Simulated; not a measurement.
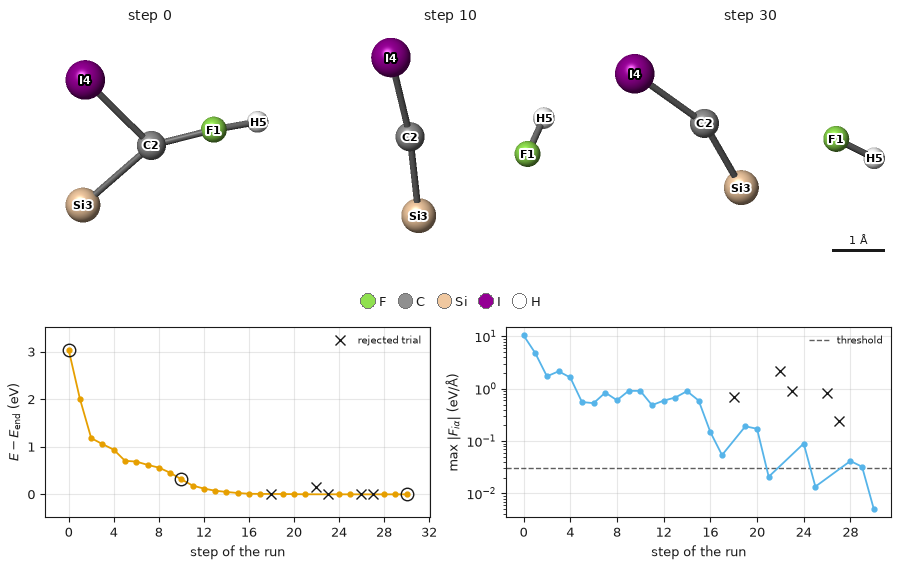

Frames of a relaxation of CHFISi (charge +1), marked on the history of the run. The picture is a ball-and-stick view, seen at a tilt.



All numbers below come from RKS PBE-D4/def2-SVP. (force threshold 0.03 eV/Å; at most 250 steps)

> What happens along the run?

The atom that moves furthest after the best rigid fit is Si3 (1.18 Å). By element the largest moves are Si 1.18 Å, C 1.09 Å, I 1.07 Å, H 0.92 Å, F 0.56 Å. Near-neighbour distances that change, for instance: F1–I4 2.920 → 4.527 Å, F1–C2 1.256 → 2.720 Å, F1–Si3 2.954 → 2.070 Å, Si3–I4 2.902 → 3.662 Å. Bonds break, among them: F1–C2 (1.26 → 2.72 Å). Bond angles that change, for instance: Si3–C2–I4 95.2° → 159.2°. The energy falls by 3.040 eV in 25 accepted moves (30 points after the start). Largest force component: 10 eV/Å at the start, 0.0051 eV/Å at the end. The line search rejected the trial steps at points 18, 22, 23, 26, 27 of the run, counted from 0. The forces were under the threshold at step 21 (counted from 0), but the run went on from there. Cost: 41 s on 2 threads of Arm Neoverse V2 (shared host). From step 0 to 10: C2 moves most (0.83 Å), energy −2.723 eV. From step 10 to 30: H5 moves most (1.14 Å), energy −0.317 eV.

```json
{"step": "0", "E − E(0), eV": "0.0000", "largest force component, eV/Å": "10.4782", "note": ""}
{"step": "1", "E − E(0), eV": "-1.0328", "largest force component, eV/Å": "4.8082", "note": ""}
{"step": "2", "E − E(0), eV": "-1.8574", "largest force component, eV/Å": "1.7321", "note": ""}
{"step": "3", "E − E(0), eV": "-1.9828", "largest force component, eV/Å": "2.1597", "note": ""}
{"step": "4", "E − E(0), eV": "-2.1002", "largest force component, eV/Å": "1.6449", "note": ""}
{"step": "5", "E − E(0), eV": "-2.3343", "largest force component, eV/Å": "0.5584", "note": ""}
{"step": "6", "E − E(0), eV": "-2.3510", "largest force component, eV/Å": "0.5320", "note": ""}
{"step": "7", "E − E(0), eV": "-2.4197", "largest force component, eV/Å": "0.8464", "note": ""}
{"step": "8", "E − E(0), eV": "-2.4775", "largest force component, eV/Å": "0.6050", "note": ""}
{"step": "9", "E − E(0), eV": "-2.5844", "largest force component, eV/Å": "0.9134", "note": ""}
{"step": "10", "E − E(0), eV": "-2.7235", "largest force component, eV/Å": "0.9134", "note": ""}
{"step": "11", "E − E(0), eV": "-2.8552", "largest force component, eV/Å": "0.4871", "note": ""}
{"step": "12", "E − E(0), eV": "-2.9186", "largest force component, eV/Å": "0.5944", "note": ""}
{"step": "13", "E − E(0), eV": "-2.9632", "largest force component, eV/Å": "0.6815", "note": ""}
{"step": "14", "E − E(0), eV": "-2.9896", "largest force component, eV/Å": "0.9014", "note": ""}
{"step": "15", "E − E(0), eV": "-3.0115", "largest force component, eV/Å": "0.5957", "note": ""}
{"step": "16", "E − E(0), eV": "-3.0278", "largest force component, eV/Å": "0.1492", "note": ""}
{"step": "17", "E − E(0), eV": "-3.0308", "largest force component, eV/Å": "0.0541", "note": ""}
{"step": "18", "E − E(0), eV": "-3.0282", "largest force component, eV/Å": "0.6910", "note": "rejected"}
{"step": "19", "E − E(0), eV": "-3.0332", "largest force component, eV/Å": "0.1920", "note": ""}
{"step": "21", "E − E(0), eV": "-3.0390", "largest force component, eV/Å": "0.0209", "note": ""}
{"step": "22", "E − E(0), eV": "-2.8850", "largest force component, eV/Å": "2.2349", "note": "rejected"}
{"step": "23", "E − E(0), eV": "-3.0255", "largest force component, eV/Å": "0.8913", "note": "rejected"}
{"step": "24", "E − E(0), eV": "-3.0394", "largest force component, eV/Å": "0.0900", "note": ""}
{"step": "25", "E − E(0), eV": "-3.0401", "largest force component, eV/Å": "0.0135", "note": ""}
{"step": "26", "E − E(0), eV": "-3.0238", "largest force component, eV/Å": "0.8362", "note": "rejected"}
{"step": "27", "E − E(0), eV": "-3.0392", "largest force component, eV/Å": "0.2447", "note": "rejected"}
{"step": "28", "E − E(0), eV": "-3.0402", "largest force component, eV/Å": "0.0417", "note": ""}
{"step": "29", "E − E(0), eV": "-3.0403", "largest force component, eV/Å": "0.0324", "note": ""}
{"step": "30", "E − E(0), eV": "-3.0403", "largest force component, eV/Å": "0.0051", "note": ""}
```
